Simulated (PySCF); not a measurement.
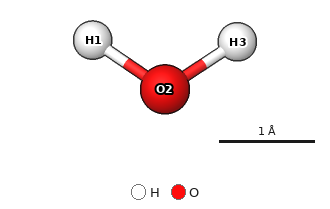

**Figure 1.** The structure as given in the input (ball-and-stick view, seen at a tilt; atoms are numbered from 1 in the order of the input). Bond lengths as drawn: H–O 0.96 Å.

## Frequency calculation of H$_{2}$O

H$_{2}$O, computed with RKS PBE0-D4/def2-TZVP, density fitting (PySCF 2.14.0).

The geometry comes from this level: PBE0-D4/def2-TZVP.

### The program's output
```
Vibrations: 1623.09 3851.60 3959.19 cm⁻¹, zero-point energy 0.584826 eV
Total energy -2078.338025 eV, <S^2> 0.0000
```

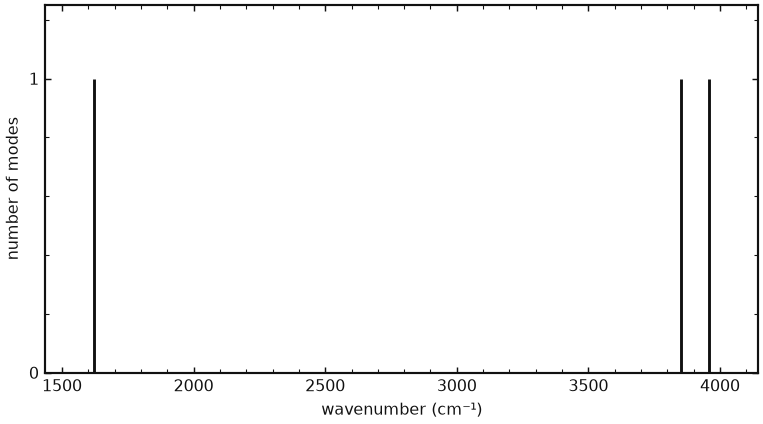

**Figure 2.** Harmonic vibrational wavenumbers from the force constants; neighbouring modes closer than 11 cm⁻¹ are counted in one stick. 3 modes from 1623 to 3959 cm⁻¹, none imaginary.

This output came from the following input.

### Input
```python
import json, numpy as np
from pyscf import gto, scf, dft, mp, cc
EV, BOHR = 27.211386245988, 0.529177210903
mol = gto.M(atom="""
H 1.396493 0.871076 1.583718
O 0.903640 1.307348 0.885489
H 0.172222 1.741024 1.330144
""", basis="def2-tzvp", charge=0, spin=0, max_memory=8670, verbose=0)
def mean_field(mol, dm=None):
    mf = dft.RKS(mol, xc="pbe0").density_fit()
    mf.conv_tol = 1e-9; mf.grids.level = 4
    mf.kernel(dm0=dm)
    if not mf.converged: mf = mf.newton().run(mf.mo_coeff, mf.mo_occ)
    assert mf.converged
    return mf
def d4(mol):
    from pyscf.dispersion.dftd4 import DFTD4Dispersion
    real = gto.M(atom=[(mol.atom_pure_symbol(i), mol.atom_coord(i)) for i in range(3)], unit='B', charge=mol.charge, spin=None, basis='def2-svp', verbose=0)
    r = DFTD4Dispersion(real, xc="pbe0", atm=True).get_dispersion(grad=True); return r["energy"], r["gradient"]
def energy_and_gradient(mol, dm=None):
    mf = mean_field(mol, dm); e, g = d4(mol)
    return mf, (mf.e_tot + e) * EV, (mf.nuc_grad_method().kernel()[:3] + g) * EV / BOHR
out = {}
from pyscf.hessian import thermo
mf = mean_field(mol); n = mol.natm; h = mf.Hessian().kernel(); x0 = mol.atom_coords()
for i in range(n):
    for a in range(3):
        g = []
        for s in (1, -1):
            x = x0.copy(); x[i, a] += s * 0.005; g.append(d4(mol.set_geom_(x, unit='B', inplace=False))[1])
        h[i, :, a, :] += (g[0] - g[1]) / 0.01
for i in range(n): h[i, i] -= h[i].sum(0)  # translational sum rule: the analytic Hessian lacks the grid's response
w = thermo.harmonic_analysis(mol, h, imaginary_freq=False)['freq_wavenumber']; r = w[w > 0] * 1.239842e-4; T = [298.15, 498.15, 698.15, 898.15]
print("Vibrations: " + " ".join(f"{a:.2f}" for a in w) + f" cm⁻¹, zero-point energy {r.sum() / 2:.6f} eV")
A = [r.sum() / 2 + 8.617333e-5 * t * np.log(1 - np.exp(-r / 8.617333e-5 / t)).sum() for t in T]
out.update(energy=(mf.e_tot + d4(mol)[0]) * EV, converged=True, hessian=(h.transpose(0, 2, 1, 3).reshape(3 * n, -1) * EV / BOHR**2).round(5).tolist(), temperatures=T, free_energy=A)
out['s2'] = mf.spin_square()[0]; out['nelec'] = mol.nelec
print(f"Total energy {out['energy']:.6f} eV, <S^2> {out['s2']:.4f}")
json.dump(out, open("out.json", "w"), default=float)
```

Launch command:
```bash
OMP_NUM_THREADS=4 python run.py
```

### Summary

| quantity | value |
| --- | --- |
| outcome | converged |
| total energy | −2078.3380 eV |
| hardware | 4 threads of Intel Xeon, 54 GiB of memory available, shared host |
| wall time | 3.2 s (CPU time 9.7 s) |
| peak memory | 0.58 GiB |
